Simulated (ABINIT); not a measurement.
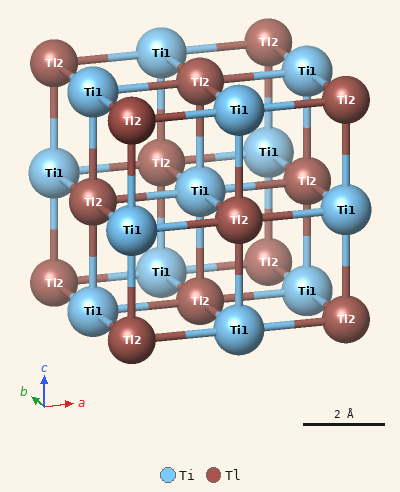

**Figure 1.** The structure as given in the input (ball-and-stick view of the cell 4 times as large as that of the calculation, set on its symmetry axes, seen slightly off an axis; atoms are numbered from 1 in the order of the input). An atom can appear more than once, as a periodic image.

**Positron calculation of TiTl (part 1 of 2)**

TiTl (2 atoms in the cell), computed with Kohn-Sham DFT of a periodic cell, WC, JTH PAW PBE v2.0, no spin polarisation (ABINIT 10.8.3).

The structure was built on a prototype by a generator; it need not be a known phase.

### Input file
```
ndtset 2

pp_dirpath "./"
pseudos "Ti.GGA_PBE-JTH.xml, Tl.GGA_PBE-JTH.xml"

acell 3*1.0
rprim
     0.0000000000     5.3589042415     5.3589042415
     5.3589042415     0.0000000000     5.3589042415
     5.3589042415     5.3589042415     0.0000000000
ntypat 2
znucl 22 81
natom 2
typat 1 2
xred
            1/2            1/2            1/2
            0.0            0.0            0.0

ecut 19.0
pawecutdg 38.0

ixc 23

nstep 80
diemix 0.3

iomode 3
prteig 0
prtebands 0
prtwf 0

kptopt1 1
ngkpt1 6 6 6
nshiftk1 1
shiftk1 0.0 0.0 0.0
nband1 17
occopt1 7
tsmear1 0.136 eV
tolvrs1 1.0e-10
prtden1 1

positron2 1
ixcpositron2 11
getden2 1
kptopt2 0
nkpt2 1
kpt2 0.0 0.0 0.0
nband2 1
occopt2 2
occ2 1.0
posocc2 1.0
toldfe2 1.0e-7
nline2 10
nnsclo2 2
optforces2 0
optstress2 0
prtden2 0
```

Launched with:
```bash
abinit run.abi > log 2>&1
```

### Log
```
.Version 10.8.3 of ABINIT
 DATASET    1 : space group Fm -3 m (#225); Bravais cF (face-center cubic)
================================================================================
 Values of the parameters that define the memory need for DATASET  1.
     intxc =       0    ionmov =       0      iscf =      17    lmnmax =      18
     lnmax =       6     mgfft =      30  mpssoang =       3    mqgrid =    3001
     natom =       2  nloc_mem =       2    nspden =       1   nspinor =       1
    nsppol =       1      nsym =      48    n1xccc =       1    ntypat =       2
    occopt =       7   xclevel =       2
       mpw =        1227          nfft =       27000          nkpt =          16
 PAW method is used; the additional fine FFT grid is defined by:
   mgfftf=        45    nfftf =     91125
================================================================================
================================================================================

 DATASET    2 : space group Fm -3 m (#225); Bravais cF (face-center cubic)
================================================================================
 Values of the parameters that define the memory need for DATASET  2.
     intxc =       0    ionmov =       0      iscf =      17    lmnmax =      18
     lnmax =       6     mgfft =      30  mpssoang =       3    mqgrid =    3001
     natom =       2  nloc_mem =       2    nspden =       1   nspinor =       1
    nsppol =       1      nsym =      48    n1xccc =       1    ntypat =       2
    occopt =       2   xclevel =       2
       mpw =         622          nfft =       27000          nkpt =           1
 PAW method is used; the additional fine FFT grid is defined by:
   mgfftf=        45    nfftf =     91125
================================================================================
================================================================================

--------------------------------------------------------------------------------
------------- Echo of variables that govern the present computation ------------
--------------------------------------------------------------------------------
 -outvars: echo values of preprocessed input variables --------
            acell      1.0000000000E+00  1.0000000000E+00  1.0000000000E+00 Bohr
              amu      4.78800000E+01  2.04383300E+02
           diemix      3.00000000E-01
             ecut      1.90000000E+01 Hartree
           getden1          0
           getden2          1
              ixc          23
      ixcpositron1          1
      ixcpositron2         11
           jdtset        1    2
           kptopt1          1
           kptopt2          0
         kptrlatt        6    0    0      0    6    0      0    0    6
          kptrlen1     4.54718103E+01
          kptrlen2     3.00000000E+01
            natom           2
            nband1         17
            nband2          1
           ndtset           2
            ngfft          30      30      30
          ngfftdg          45      45      45
             nkpt1         16
             nkpt2          1
            nline1          4
            nline2         10
           nnsclo1          0
           nnsclo2          2
            nstep          80
             nsym          48
           ntypat           2
           occopt1          7
           occopt2          2
        optforces1          2
        optforces2          0
        optstress1          1
        optstress2          0
        pawecutdg      3.80000000E+01 Hartree
         positron1          0
         positron2          1
           prtden1          1
           prtden2          0
        prtebands           0
           prteig           0
            prtwf           0
            rprim      0.0000000000E+00  5.3589042415E+00  5.3589042415E+00
                       5.3589042415E+00  0.0000000000E+00  5.3589042415E+00
                       5.3589042415E+00  5.3589042415E+00  0.0000000000E+00
           shiftk1     0.00000000E+00  0.00000000E+00  0.00000000E+00
           shiftk2     5.00000000E-01  5.00000000E-01  5.00000000E-01
          spgroup         225
           toldfe1     0.00000000E+00 Hartree
           toldfe2     1.00000000E-07 Hartree
           tolvrs1     1.00000000E-10
           tolvrs2     0.00000000E+00
           tsmear1     4.99790782E-03 Hartree
           tsmear2     1.00000000E-02 Hartree
            typat      1  2
           useylm           1
           xangst      2.8358099981E+00  2.8358099981E+00  2.8358099981E+00
                       0.0000000000E+00  0.0000000000E+00  0.0000000000E+00
            xcart      5.3589042415E+00  5.3589042415E+00  5.3589042415E+00
                       0.0000000000E+00  0.0000000000E+00  0.0000000000E+00
             xred      5.0000000000E-01  5.0000000000E-01  5.0000000000E-01
                       0.0000000000E+00  0.0000000000E+00  0.0000000000E+00
            znucl       22.00000   81.00000

================================================================================

 chkinp: Checking input parameters for consistency, jdtset=   1.

 chkinp: Checking input parameters for consistency, jdtset=   2.

================================================================================
== DATASET  1 ==================================================================

--- !DatasetInfo
iteration_state: {dtset: 1, }
dimensions: {natom: 2, nkpt: 16, mband: 17, nsppol: 1, nspinor: 1, nspden: 1, mpw: 1227, }
cutoff_energies: {ecut:  19.0, pawecutdg:  38.0, }
electrons: {nelect:   2.50000000E+01, charge:   0.00000000E+00, occopt:   7.00000000E+00, tsmear:   4.99790782E-03, }
meta: {optdriver: 0, ionmov: 0, optcell: 0, iscf: 17, paral_kgb: 0, }
...

 Exchange-correlation functional for the present dataset will be:
  GGA: Wu Cohen functional - ixc=23
  Z. Wu and R. E. Cohen, PRB 73, 235116 (2006)

 Real(R)+Recip(G) space primitive vectors, cartesian coordinates (Bohr,Bohr^-1):
 R(1)=  0.0000000  5.3589042  5.3589042  G(1)= -0.0933027  0.0933027  0.0933027
 R(2)=  5.3589042  0.0000000  5.3589042  G(2)=  0.0933027 -0.0933027  0.0933027
 R(3)=  5.3589042  5.3589042  0.0000000  G(3)=  0.0933027  0.0933027 -0.0933027
 Unit cell volume ucvol=  3.0779247E+02 bohr^3
 Angles (23,13,12)=  6.00000000E+01  6.00000000E+01  6.00000000E+01 degrees

 Coarse grid specifications (used for wave-functions):

 getcut: wavevector=  0.0000  0.0000  0.0000  ngfft=  30  30  30
         ecut(hartree)=     19.000   => boxcut(ratio)=   2.01962

 Fine grid specifications (used for densities):

 getcut: wavevector=  0.0000  0.0000  0.0000  ngfft=  45  45  45
         ecut(hartree)=     38.000   => boxcut(ratio)=   2.09221

--- Pseudopotential description ------------------------------------------------
- pspini: atom type   1  psp file is ./Ti.GGA_PBE-JTH.xml
 Pseudopotential format is: paw10
 basis_size (lnmax)=  6 (lmn_size= 18), orbitals=   0   0   1   1   2   2
 Spheres core radius: rc_sph= 2.30802695
 Shapefunction is BESSEL type: shapef(r,l)=aa(1,l)*jl(q(1,l)*r)+aa(2,l)*jl(q(2,l)*r)
 Radius for shape functions =  2.01037111
 Compensation charge density is not taken into account in XC energy/potential

- pspini: atom type   2  psp file is ./Tl.GGA_PBE-JTH.xml
 Pseudopotential format is: paw10
 basis_size (lnmax)=  6 (lmn_size= 18), orbitals=   0   0   1   1   2   2
 Spheres core radius: rc_sph= 2.41559714
 Shapefunction is BESSEL type: shapef(r,l)=aa(1,l)*jl(q(1,l)*r)+aa(2,l)*jl(q(2,l)*r)
 Radius for shape functions =  2.01775809
 Compensation charge density is not taken into account in XC energy/potential

   1.20369554E+03                                ecore*ucvol(ha*bohr**3)
--------------------------------------------------------------------------------

================================================================================

--- !BeginCycle
iteration_state: {dtset: 1, }
solver: {iscf: 17, nstep: 80, nline: 4, wfoptalg: 10, }
tolerances: {tolvrs: 1.00E-10, }
...

     iter   Etot(hartree)      deltaE(h)  residm     nres2
 ETOT  1  -108.54878482157    -1.085E+02 7.915E+00 1.426E+01
 ETOT  2  -109.91523306010    -1.366E+00 5.100E-02 7.644E+00
 ETOT  3  -109.90412693885     1.111E-02 1.400E-01 2.463E+00
 ETOT  4  -109.90034404371     3.783E-03 6.118E-03 7.545E-01
 ETOT  5  -109.89888955408     1.454E-03 7.813E-03 1.058E-01
 ETOT  6  -109.89900155995    -1.120E-04 8.810E-03 3.041E-03
 ETOT  7  -109.89902300645    -2.145E-05 1.732E-02 8.127E-04
 ETOT  8  -109.89902494325    -1.937E-06 1.115E-02 6.223E-04
 ETOT  9  -109.89902430717     6.361E-07 2.766E-03 1.445E-04
 ETOT 10  -109.89902434067    -3.350E-08 1.979E-03 3.012E-06
 ETOT 11  -109.89902437812    -3.744E-08 5.490E-04 1.970E-06
 ETOT 12  -109.89902438007    -1.957E-09 3.814E-04 1.854E-07
 ETOT 13  -109.89902438176    -1.687E-09 3.214E-04 2.719E-08
 ETOT 14  -109.89902438194    -1.785E-10 2.551E-04 2.926E-08
 ETOT 15  -109.89902438184     9.915E-11 2.125E-04 2.562E-09
 ETOT 16  -109.89902438182     2.413E-11 2.289E-04 1.689E-09
 ETOT 17  -109.89902438174     7.438E-11 1.977E-04 3.433E-10
 ETOT 18  -109.89902438166     7.873E-11 2.012E-04 1.377E-10
 ETOT 19  -109.89902438161     5.137E-11 1.795E-04 6.503E-11

 At SCF step   19       nres2   =  6.50E-11 < tolvrs=  1.00E-10 =>converged.

 Cartesian components of stress tensor (hartree/bohr^3)
  sigma(1 1)=  1.44667695E-04  sigma(3 2)=  0.00000000E+00
  sigma(2 2)=  1.44667695E-04  sigma(3 1)=  0.00000000E+00
  sigma(3 3)=  1.44667695E-04  sigma(2 1)=  0.00000000E+00

--- !ResultsGS
iteration_state: {dtset: 1, }
comment   : Summary of ground state results
lattice_vectors:
- [  0.0000000,   5.3589042,   5.3589042, ]
- [  5.3589042,   0.0000000,   5.3589042, ]
- [  5.3589042,   5.3589042,   0.0000000, ]
lattice_lengths: [   7.57864,    7.57864,    7.57864, ]
lattice_angles: [ 60.000,  60.000,  60.000, ] # degrees, (23, 13, 12)
lattice_volume:   3.0779247E+02
convergence: {deltae:  5.137E-11, res2:  6.503E-11, residm:  1.795E-04, diffor: null, }
etotal    :  -1.09899024E+02
entropy   :   0.00000000E+00
fermie    :   2.45652924E-01
cartesian_stress_tensor: # hartree/bohr^3
- [  1.44667695E-04,   0.00000000E+00,   0.00000000E+00, ]
- [  0.00000000E+00,   1.44667695E-04,   0.00000000E+00, ]
- [  0.00000000E+00,   0.00000000E+00,   1.44667695E-04, ]
pressure_GPa:  -4.2563E+00
xred      :
- [  5.0000E-01,   5.0000E-01,   5.0000E-01, Ti]
- [  0.0000E+00,   0.0000E+00,   0.0000E+00, Tl]
cartesian_forces: # hartree/bohr
- [ -0.00000000E+00,  -0.00000000E+00,  -0.00000000E+00, ]
- [ -0.00000000E+00,  -0.00000000E+00,  -0.00000000E+00, ]
force_length_stats: {min:   0.00000000E+00, max:   0.00000000E+00, mean:   0.00000000E+00, }
...

 Integrated electronic density in atomic spheres:
 ------------------------------------------------
 Atom  Sphere_radius  Integrated_density
    1        2.30803         10.05077415
    2        2.41560         10.89306441

================================================================================

 ----iterations are completed or convergence reached----
```

Cost: the ABINIT run behind this (2 atoms in its input) took 12 s on one thread of Intel Xeon 6975P-C (Granite Rapids). The host was shared with other jobs.
